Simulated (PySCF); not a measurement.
# C4H6OSSi: what the fields show

| atom | x (Å) | y (Å) | z (Å) |
| --- | --- | --- | --- |
| Si | 2.3656 | -0.1105 | 0.4487 |
| O | 1.0750 | -0.1782 | -0.5829 |
| C | -0.2289 | -0.0899 | -0.2812 |
| C | -1.2884 | -0.4669 | -0.9845 |
| C | -2.5052 | -0.2366 | -0.2636 |
| C | -2.3451 | 0.3108 | 0.9171 |
| S | -0.6487 | 0.4612 | 1.3890 |
| H | 2.2585 | 1.1468 | 1.1060 |
| H | 2.4886 | -1.3146 | 1.3205 |
| H | 3.4643 | 0.1367 | -0.4983 |
| H | -1.2087 | -0.8733 | -1.9197 |
| H | -3.5148 | -0.3896 | -0.8023 |
| H | -3.0894 | 0.7852 | 1.5273 |

Geometry: GFN2-xTB, MD frame at 250 fs, 400 K.

All numbers below come from PBE0/pcSseg-1, SCF density, gas phase, non-relativistic (PySCF 2.14.0).

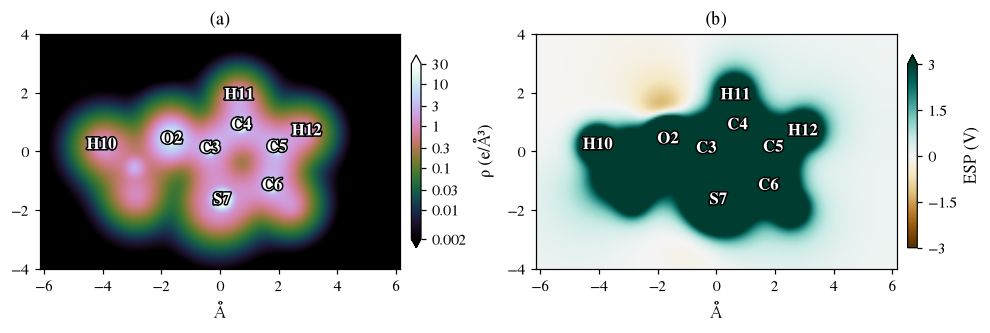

Figure 1. (a) electron density; (b) molecular electrostatic potential on the plane of atoms C3, C4 and C5.

Interpret the plot.

- Atoms in the plane: O, C, S and H.
- C–C (1.31 Å): ρ is about 2.4 e/Å³ halfway.
- C–O (1.34 Å): ρ at the midpoint is about 2.4 e/Å³.
- C–S (1.77 Å): ρ at the midpoint is about 1.3 e/Å³.
- C–H (1.02 Å): the density is about 2.2 e/Å³ at the midpoint.
- C–C (1.43 Å): ρ is about 1.9 e/Å³ halfway.
- In this plane, outside the dense part of the molecule, the potential is most negative (−1.3 V) near O2.

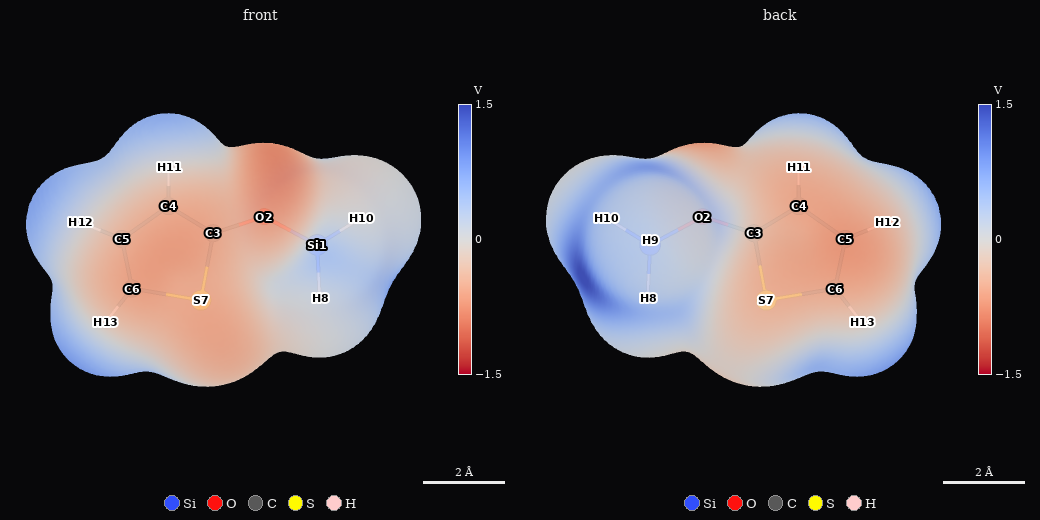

Figure 2. The electrostatic potential painted on the density surface at 0.001 e/bohr³, seen from the front and from behind; red is negative and blue positive.

Where is the surface potential most negative and most positive?

The most negative region (about −0.8 V) lies over O2, the most positive (about +1.5 V) over Si1.

How polar is the molecule by this calculation?

Its dipole moment is 0.53 D.

The PBE0/pcSseg-1 NMR shielding run behind this (13 atoms in its input) needed 16 s of wall time on one thread of Intel Xeon 6975P-C, with a peak memory of 0.73 GiB. The host was shared with other jobs.
